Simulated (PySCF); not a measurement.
## Run report: C₄H₇FSi, geometry relaxation

The run: geometry relaxation of C₄H₇FSi. Method and program: PBE0-D3(BJ)/def2-SVP geometry optimisation, gas phase (PySCF 2.14.0).

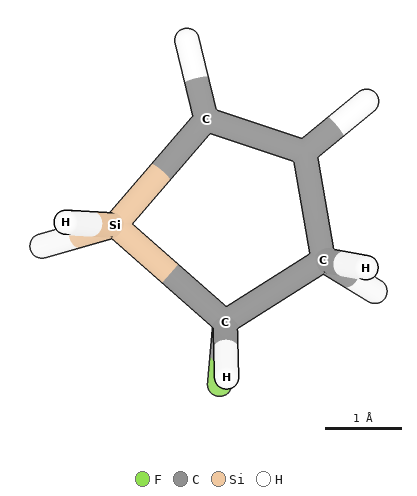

Fig. 1: The starting structure (stick view, seen on its broad side). Bond lengths as drawn: C–C 1.37 to 1.53 Å, C–F 1.41 Å, C–H 1.07 to 1.13 Å, C–Si 1.87 to 1.93 Å and H–Si 1.47 Å.

The input
```
{"job": {"xc": "PBE0", "basis": "def2-SVP", "d3": "d3bj", "grid": 1, "shake": 0.01, "kind": "geom"}, "charge": 0, "multiplicity": 1}
F      1.097730    -1.740940    -0.947220
C      0.621000    -1.016870     0.162440
C      1.180260     0.406200     0.112050
C      0.156070     1.397850    -0.204760
C     -1.143740     0.977540    -0.261260
Si    -1.299460    -0.848260     0.086680
H      1.028670    -1.574380     1.017760
H      2.008140     0.461340    -0.636730
H      1.651160     0.674160     1.100960
H      0.423360     2.417990    -0.361920
H     -1.954990     1.662860    -0.463860
H     -1.898300    -1.175940     1.389710
H     -1.864080    -1.658450    -1.004180
```

The first line tells a small driver script what to run in PySCF; the rest is the geometry in Å.

Hardware: 1 CPU thread, shared host.

Launched with:
```bash
OMP_NUM_THREADS=1 python <driver script> task.json out
```

Log
```
step   0  E = -545.25799736  max force = 0.052152
step   1  E = -545.26157308  max force = 0.010610
step   2  E = -545.26279961  max force = 0.004179
step   3  E = -545.26304645  max force = 0.003236
step   4  E = -545.26319095  max force = 0.001682
step   5  E = -545.26325891  max force = 0.000917
step   6  E = -545.26333109  max force = 0.000875
step   7  E = -545.26336189  max force = 0.001190
step   8  E = -545.26346822  max force = 0.001607
step   9  E = -545.26356186  max force = 0.002396
step  10  E = -545.26368136  max force = 0.001558
step  11  E = -545.26383816  max force = 0.001338
step  12  E = -545.26384949  max force = 0.000854
step  13  E = -545.26385466  max force = 0.000245
optimisation converged
```

Trajectory as extended XYZ (Å, eV, eV/Å), 14 frames, from step=0 to step=13
```
13
Properties=species:S:1:pos:R:3:forces:R:3 step=0 energy=-14837.22585
F     1.0977   -1.7409   -0.9472   -0.3148   0.3221   0.0482
C     0.6210   -1.0169    0.1624    0.5686  -0.6934  -0.4821
C     1.1803    0.4062    0.1120    1.5697  -0.2869   0.6436
C     0.1561    1.3979   -0.2048   -2.6818  -1.0621  -0.0880
C    -1.1437    0.9775   -0.2613    0.9031   0.2743   0.1219
Si   -1.2995   -0.8483    0.0867    1.0273   0.5325  -0.1363
H     1.0287   -1.5744    1.0178   -0.1600   0.1556   0.2952
H     2.0081    0.4613   -0.6367   -0.2183  -0.2313   0.3538
H     1.6512    0.6742    1.1010   -0.1746  -0.1667  -0.5880
H     0.4234    2.4180   -0.3619    0.3311   1.0746  -0.1657
H    -1.9550    1.6629   -0.4639   -0.2546   0.4231  -0.1410
H    -1.8983   -1.1759    1.3897   -0.3443  -0.1098   0.3339
H    -1.8641   -1.6584   -1.0042   -0.2514  -0.2319  -0.1955
13
Properties=species:S:1:pos:R:3:forces:R:3 step=1 energy=-14837.32315
F     0.6861   -1.9602   -0.8315    0.0269  -0.1191  -0.0184
C     0.6298   -1.0437    0.2129   -0.1474  -0.0940   0.0506
C     1.2187    0.2815   -0.2778   -0.2029   0.1641   0.0441
C     0.1354    1.3083   -0.4914    0.1973   0.3391   0.5456
C    -1.1128    1.0781   -0.0518   -0.1760  -0.2135  -0.2224
Si   -1.2300   -0.6772    0.5698   -0.0607  -0.0236  -0.2797
H     1.1864   -1.4811    1.0581    0.0782   0.1151  -0.0118
H     1.7300    0.0579   -1.2193    0.2052  -0.0172  -0.2619
H     1.9929    0.7037    0.3894   -0.0828  -0.1096   0.0678
H     0.4340    2.2921   -0.8806   -0.0197  -0.1059  -0.1873
H    -1.9086    1.8225   -0.1686    0.1094  -0.0191   0.0453
H    -1.6848   -0.8327    1.9823    0.0614   0.0233   0.0940
H    -2.0721   -1.5654   -0.2988    0.0109   0.0603   0.1341
13
Properties=species:S:1:pos:R:3:forces:R:3 step=2 energy=-14837.35652
F     0.6882   -1.9797   -0.8349    0.0342   0.0415   0.0448
C     0.6217   -1.0484    0.1987   -0.0624  -0.0721  -0.0259
C     1.2129    0.2843   -0.2789    0.0137   0.0402  -0.1215
C     0.1421    1.3262   -0.4706    0.0328  -0.0397   0.2149
C    -1.1156    1.0650   -0.0763   -0.0901   0.0214  -0.0828
Si   -1.2352   -0.6813    0.5606    0.0290  -0.0170  -0.1414
H     1.1905   -1.4633    1.0465    0.0169   0.0282   0.0032
H     1.7476    0.0821   -1.2245    0.0044   0.0358   0.0321
H     1.9747    0.6762    0.4173    0.0144  -0.0463   0.0453
H     0.4380    2.3027   -0.8774   -0.0128  -0.0497  -0.0537
H    -1.9062    1.8117   -0.1860   -0.0014   0.0196   0.0081
H    -1.6584   -0.8151    1.9891    0.0582   0.0383   0.0239
H    -2.0953   -1.5765   -0.2708   -0.0368  -0.0002   0.0529
13
Properties=species:S:1:pos:R:3:forces:R:3 step=3 energy=-14837.36324
F     0.7028   -1.9876   -0.8425    0.0140   0.0602   0.0307
C     0.6207   -1.0533    0.1854   -0.0154  -0.0714  -0.0330
C     1.2132    0.2835   -0.2766   -0.0438  -0.0170   0.0094
C     0.1379    1.3209   -0.4506    0.0270   0.1482  -0.1664
C    -1.1337    1.0630   -0.1003    0.1148  -0.1309   0.0920
Si   -1.2352   -0.6803    0.5465   -0.0304  -0.0381  -0.0113
H     1.1934   -1.4538    1.0373   -0.0459  -0.0448   0.0216
H     1.7634    0.1059   -1.2198   -0.0589   0.0320   0.0626
H     1.9650    0.6524    0.4434    0.0070   0.0239  -0.0068
H     0.4364    2.2899   -0.8694    0.0139   0.0545   0.0150
H    -1.9191    1.8155   -0.2068    0.0138  -0.0021  -0.0336
H    -1.6195   -0.7876    1.9894    0.0355   0.0201   0.0068
H    -2.1202   -1.5850   -0.2433   -0.0316  -0.0347   0.0130
13
Properties=species:S:1:pos:R:3:forces:R:3 step=4 energy=-14837.36717
F     0.7070   -1.9851   -0.8478    0.0117   0.0272  -0.0108
C     0.6164   -1.0555    0.1813    0.0257   0.0071  -0.0345
C     1.2095    0.2867   -0.2733    0.0448   0.0041   0.0608
C     0.1411    1.3296   -0.4559   -0.0304  -0.0865  -0.0676
C    -1.1277    1.0541   -0.1094   -0.0023   0.0708   0.0505
Si   -1.2365   -0.6857    0.5437   -0.0085  -0.0166  -0.0112
H     1.1842   -1.4574    1.0361   -0.0285  -0.0315   0.0100
H     1.7650    0.1154   -1.2114    0.0038  -0.0121  -0.0021
H     1.9572    0.6513    0.4539    0.0010   0.0191  -0.0177
H     0.4382    2.3009   -0.8721   -0.0002   0.0151   0.0347
H    -1.9143    1.8052   -0.2168   -0.0223  -0.0090  -0.0313
H    -1.6007   -0.7805    1.9926    0.0155   0.0226   0.0041
H    -2.1342   -1.5952   -0.2283   -0.0103  -0.0101   0.0152
13
Properties=species:S:1:pos:R:3:forces:R:3 step=5 energy=-14837.36902
F     0.7110   -1.9796   -0.8559    0.0006   0.0163  -0.0115
C     0.6167   -1.0566    0.1782    0.0209   0.0243  -0.0114
C     1.2107    0.2880   -0.2695    0.0197  -0.0081   0.0297
C     0.1397    1.3274   -0.4599   -0.0189  -0.0466  -0.0088
C    -1.1293    1.0519   -0.1139   -0.0104   0.0471   0.0183
Si   -1.2361   -0.6867    0.5437   -0.0050  -0.0111  -0.0233
H     1.1780   -1.4648    1.0344   -0.0073  -0.0192  -0.0023
H     1.7703    0.1178   -1.2053    0.0097  -0.0119  -0.0024
H     1.9545    0.6567    0.4595   -0.0044   0.0076  -0.0014
H     0.4370    2.3019   -0.8690   -0.0021  -0.0022   0.0114
H    -1.9178    1.8005   -0.2277   -0.0115  -0.0090  -0.0188
H    -1.5899   -0.7730    1.9958    0.0120   0.0175   0.0035
H    -2.1397   -1.5998   -0.2177   -0.0032  -0.0048   0.0168
13
Properties=species:S:1:pos:R:3:forces:R:3 step=6 energy=-14837.37098
F     0.7183   -1.9655   -0.8777   -0.0205  -0.0063  -0.0225
C     0.6168   -1.0587    0.1685    0.0100   0.0339   0.0450
C     1.2117    0.2914   -0.2588   -0.0032  -0.0114  -0.0112
C     0.1363    1.3238   -0.4638   -0.0022   0.0118   0.0255
C    -1.1353    1.0452   -0.1300   -0.0057   0.0022  -0.0138
Si   -1.2346   -0.6888    0.5420   -0.0009  -0.0010  -0.0137
H     1.1684   -1.4796    1.0252    0.0200  -0.0117  -0.0217
H     1.7850    0.1276   -1.1877    0.0144  -0.0028   0.0034
H     1.9433    0.6622    0.4810   -0.0126  -0.0007   0.0142
H     0.4339    2.3022   -0.8636   -0.0023  -0.0129  -0.0143
H    -1.9276    1.7873   -0.2592    0.0003  -0.0032   0.0004
H    -1.5576   -0.7494    2.0027   -0.0019   0.0049   0.0007
H    -2.1535   -1.6137   -0.1860    0.0046  -0.0028   0.0080
13
Properties=species:S:1:pos:R:3:forces:R:3 step=7 energy=-14837.37182
F     0.7171   -1.9554   -0.8920   -0.0257  -0.0071  -0.0242
C     0.6172   -1.0593    0.1635    0.0015   0.0271   0.0612
C     1.2120    0.2939   -0.2518   -0.0079  -0.0098  -0.0255
C     0.1342    1.3224   -0.4653    0.0004   0.0219   0.0207
C    -1.1389    1.0407   -0.1396    0.0010  -0.0139  -0.0189
Si   -1.2330   -0.6898    0.5426    0.0029   0.0035  -0.0023
H     1.1682   -1.4895    1.0161    0.0257  -0.0097  -0.0263
H     1.7950    0.1346   -1.1756    0.0161   0.0030   0.0072
H     1.9349    0.6647    0.4965   -0.0157  -0.0021   0.0180
H     0.4314    2.3011   -0.8645   -0.0015  -0.0102  -0.0188
H    -1.9335    1.7785   -0.2778    0.0041  -0.0001   0.0073
H    -1.5411   -0.7357    2.0073   -0.0073   0.0002  -0.0007
H    -2.1583   -1.6224   -0.1668    0.0064  -0.0028   0.0021
13
Properties=species:S:1:pos:R:3:forces:R:3 step=8 energy=-14837.37472
F     0.7015   -1.9125   -0.9468   -0.0349   0.0011  -0.0212
C     0.6194   -1.0604    0.1469   -0.0270  -0.0048   0.0826
C     1.2124    0.3034   -0.2255   -0.0106  -0.0030  -0.0666
C     0.1265    1.3173   -0.4726    0.0058   0.0329   0.0015
C    -1.1500    1.0229   -0.1723    0.0169  -0.0454  -0.0249
Si   -1.2256   -0.6930    0.5496    0.0158   0.0132   0.0318
H     1.1762   -1.5280    0.9756    0.0356  -0.0028  -0.0316
H     1.8332    0.1620   -1.1277    0.0205   0.0184   0.0201
H     1.8996    0.6740    0.5557   -0.0241  -0.0045   0.0279
H     0.4206    2.2949   -0.8758   -0.0009  -0.0015  -0.0263
H    -1.9533    1.7448   -0.3408    0.0122   0.0102   0.0254
H    -1.4885   -0.6889    2.0245   -0.0180  -0.0115  -0.0033
H    -2.1670   -1.6526   -0.0980    0.0087  -0.0024  -0.0154
13
Properties=species:S:1:pos:R:3:forces:R:3 step=9 energy=-14837.37726
F     0.6612   -1.8293   -1.0395   -0.0324   0.0008   0.0101
C     0.6233   -1.0607    0.1192   -0.0708  -0.0437   0.0772
C     1.2108    0.3187   -0.1825    0.0120   0.0076  -0.1232
C     0.1141    1.3073   -0.4874   -0.0005   0.0285  -0.0129
C    -1.1649    0.9912   -0.2201    0.0432  -0.0620  -0.0215
Si   -1.2098   -0.6982    0.5673    0.0279   0.0168   0.0662
H     1.1994   -1.5927    0.8937    0.0391   0.0116  -0.0281
H     1.8967    0.2097   -1.0413    0.0202   0.0391   0.0322
H     1.8310    0.6862    0.6545   -0.0352  -0.0084   0.0365
H     0.4015    2.2809   -0.9037   -0.0030   0.0076  -0.0329
H    -1.9812    1.6862   -0.4324    0.0185   0.0249   0.0426
H    -1.4081   -0.6184    2.0509   -0.0247  -0.0243  -0.0053
H    -2.1688   -1.6968    0.0139    0.0057   0.0014  -0.0410
13
Properties=species:S:1:pos:R:3:forces:R:3 step=10 energy=-14837.38052
F     0.6555   -1.8407   -1.0252   -0.0220   0.0024  -0.0001
C     0.6230   -1.0599    0.1258   -0.0389  -0.0277   0.0343
C     1.2120    0.3164   -0.1917   -0.0026   0.0013  -0.0801
C     0.1162    1.3081   -0.4877    0.0199   0.0271  -0.0261
C    -1.1607    0.9978   -0.2067    0.0212  -0.0549  -0.0057
Si   -1.2109   -0.6967    0.5692    0.0116   0.0122   0.0618
H     1.2050   -1.5836    0.9014    0.0229   0.0053  -0.0158
H     1.8918    0.2033   -1.0547    0.0145   0.0255   0.0288
H     1.8385    0.6852    0.6402   -0.0268  -0.0027   0.0263
H     0.4026    2.2795   -0.9101   -0.0011   0.0094  -0.0212
H    -1.9747    1.6992   -0.4065    0.0125   0.0167   0.0292
H    -1.4306   -0.6374    2.0504   -0.0166  -0.0158  -0.0025
H    -2.1625   -1.6874   -0.0115    0.0054   0.0011  -0.0289
13
Properties=species:S:1:pos:R:3:forces:R:3 step=11 energy=-14837.38478
F     0.6087   -1.8102   -1.0526    0.0134   0.0031   0.0152
C     0.6241   -1.0582    0.1204    0.0144  -0.0057  -0.0688
C     1.2132    0.3200   -0.1884   -0.0135  -0.0089  -0.0049
C     0.1145    1.3030   -0.5022    0.0204  -0.0010  -0.0225
C    -1.1571    0.9929   -0.1988   -0.0056  -0.0016   0.0195
Si   -1.2021   -0.6964    0.5894   -0.0129  -0.0008   0.0388
H     1.2344   -1.6036    0.8576   -0.0133  -0.0037   0.0148
H     1.9236    0.2200   -1.0271    0.0053   0.0025   0.0099
H     1.8048    0.6891    0.6692   -0.0071   0.0040   0.0027
H     0.3930    2.2657   -0.9494   -0.0023   0.0063   0.0016
H    -1.9731    1.6942   -0.3902   -0.0015   0.0027   0.0013
H    -1.4338   -0.6445    2.0687    0.0045  -0.0011   0.0000
H    -2.1452   -1.6882   -0.0038   -0.0018   0.0043  -0.0077
13
Properties=species:S:1:pos:R:3:forces:R:3 step=12 energy=-14837.38509
F     0.6101   -1.8134   -1.0538    0.0068   0.0102   0.0134
C     0.6235   -1.0591    0.1172    0.0097  -0.0117  -0.0439
C     1.2128    0.3190   -0.1914   -0.0055  -0.0070  -0.0034
C     0.1150    1.3033   -0.5037   -0.0030  -0.0095  -0.0004
C    -1.1557    0.9946   -0.1940   -0.0019   0.0147   0.0097
Si   -1.2023   -0.6964    0.5905   -0.0017   0.0025   0.0138
H     1.2320   -1.6034    0.8569   -0.0074  -0.0005   0.0086
H     1.9247    0.2196   -1.0286    0.0066   0.0005   0.0029
H     1.8031    0.6880    0.6673   -0.0038   0.0007   0.0022
H     0.3929    2.2667   -0.9502   -0.0021  -0.0014   0.0002
H    -1.9711    1.6981   -0.3805   -0.0013  -0.0005  -0.0007
H    -1.4324   -0.6496    2.0701    0.0056  -0.0015   0.0000
H    -2.1475   -1.6838   -0.0070   -0.0019   0.0036  -0.0024
13
Properties=species:S:1:pos:R:3:forces:R:3 step=13 energy=-14837.38523
F     0.6078   -1.8096   -1.0656   -0.0013   0.0048   0.0022
C     0.6227   -1.0612    0.1080   -0.0045  -0.0099  -0.0017
C     1.2118    0.3181   -0.1928    0.0087   0.0007  -0.0018
C     0.1142    1.3027   -0.5053   -0.0097  -0.0028   0.0108
C    -1.1554    0.9962   -0.1885   -0.0019   0.0113   0.0065
Si   -1.2004   -0.6965    0.5933    0.0041   0.0034  -0.0126
H     1.2298   -1.6097    0.8461    0.0016   0.0029  -0.0013
H     1.9311    0.2239   -1.0241    0.0002   0.0012  -0.0025
H     1.7941    0.6849    0.6724    0.0013  -0.0027   0.0007
H     0.3910    2.2660   -0.9526    0.0009  -0.0052  -0.0017
H    -1.9706    1.7011   -0.3705   -0.0009  -0.0028  -0.0024
H    -1.4188   -0.6534    2.0746    0.0038  -0.0026   0.0012
H    -2.1523   -1.6788   -0.0022   -0.0023   0.0018   0.0027
```

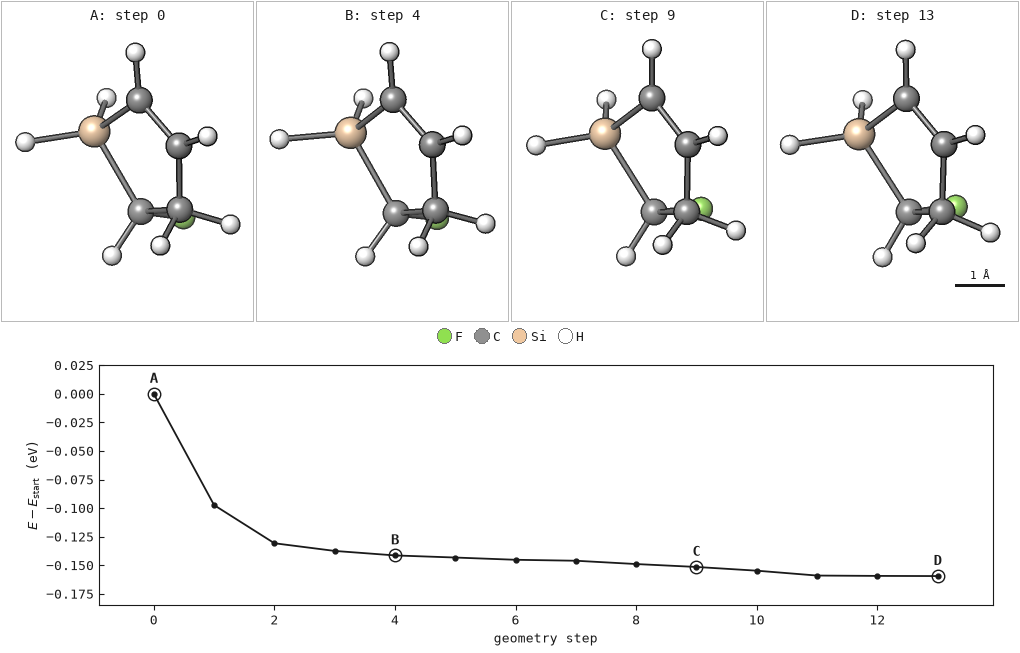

Fig. 2: Frames of the relaxation (ball-and-stick view, seen at a tilt) above the curves, on which the letters mark them (steps are counted from 0).

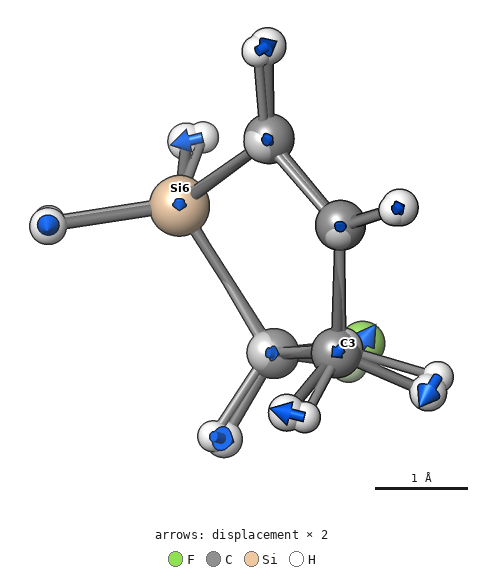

Fig. 3: Start (faint) and end (solid) with the displacements as blue arrows, magnified 2 times (ball-and-stick view, seen at a tilt). The two geometries are laid on each other by the best rigid fit. The energy falls by 0.159 eV in 13 geometry steps. Largest force component: 2.7 eV/Å at the start, 0.013 eV/Å at the end. The largest move after the best rigid fit is that of F1, 0.27 Å. Largest moves by element: F 0.27 Å, H 0.23 Å, C 0.08 Å, Si 0.07 Å. Among the contacts that change: C3–C4 1.460 → 1.507 Å, C4–H10 1.066 → 1.098 Å, Si6–H12 1.471 → 1.498 Å, C4–C5 1.367 → 1.344 Å. Among the angles that change: F1–C2–H7 103.1° → 107.6°, H12–Si6–H13 112.2° → 108.7°, Si6–C5–H11 126.4° → 129.6°. (Atoms are counted from 1 in the order of the input.)

Summary

| quantity | value |
| --- | --- |
| outcome | converged |
| total energy | −545.263855 hartree |
| dipole moment | 1.83 D |
| point group | C1 |
| wall time | 48 s |
| peak memory | 0.5 GiB |

Hardware used: one thread of AMD EPYC 9R45. The machine was shared with other jobs.
